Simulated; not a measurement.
**Ligand exchange: GaH(CH3)F + C2H7In → GaH2(CH3) + C2H6FIn**

Species: GaH(CH3)F, singlet; C2H7In `C[CH2][InH2]`, singlet; GaH2(CH3), singlet; C2H6FIn `C[CH2][InH][F]`, singlet. The partners trade F for H: Ga–F and In–H bonds give way to Ga–H and In–F.

Shapes, held fixed at every level: PBE0-D4/def2-TZVP. Flexible molecules stand in one conformer, not always the lowest. Programs: an electronic-structure code. Electronic energies: no zero-point or thermal term.

| level | kind | ΔE (kJ/mol) | less CCSD(T)/def2-TZVPP | core time (sum over the molecules) |
| --- | --- | --- | --- | --- |
| PBE-D4/def2-TZVPP | GGA | +16.6 | -8.9 | 25 s |
| B3LYP-D4/def2-TZVPP | global hybrid | +18.8 | -6.7 | 43 s |
| PBE0-D4/def2-TZVPP | global hybrid | +21.2 | -4.3 | 28 s |
| r2SCAN0-D4/def2-TZVPP | global hybrid | +22.8 | -2.7 | 49 s |
| MP2/def2-TZVPP | perturbation theory | +25.0 | -0.5 | – |
| CCSD/def2-SVP | coupled cluster or CI | +32.5 | +7.0 | – |
| CCSD(T)/def2-TZVPP | coupled cluster or CI | +25.5 | 0.0 | 30 min |

The highest level, CCSD(T)/def2-TZVPP, gives ΔE = +25.5 kJ/mol; the levels span +16.6 to +32.5. The column of differences is taken from that level and isn't an error. No measured value is set beside it here. For atoms past krypton def2 sets carry core potentials with scalar relativity. Relativity is left out for Ga unless named. Correlated rows may include outer-core shells of Ga, In, which these sets cover unevenly. Core time is wall time times threads, on shared x86 and Arm servers, and rough.

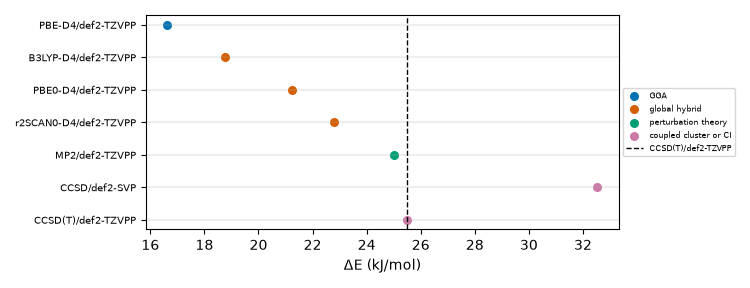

The values of the table, level by level.

Time and hardware: 26 timed runs behind this (inputs of 7 to 10 atoms) took 1.2 s to 5.8 min of wall time each (median 2.9 s), on 2 to 4 threads (processor not recorded). For example: PBE-D4/def2-TZVPP single point (4 runs, 7 to 10 atoms), 1.2 to 2.4 s each on 2 to 4 threads; PBE0-D4/def2-TZVP vibrational analysis (2 runs, 10 atoms), 91 s to 2.1 min each on 4 threads. The times give a sense of scale, and aren't a controlled comparison. The program was a development build.
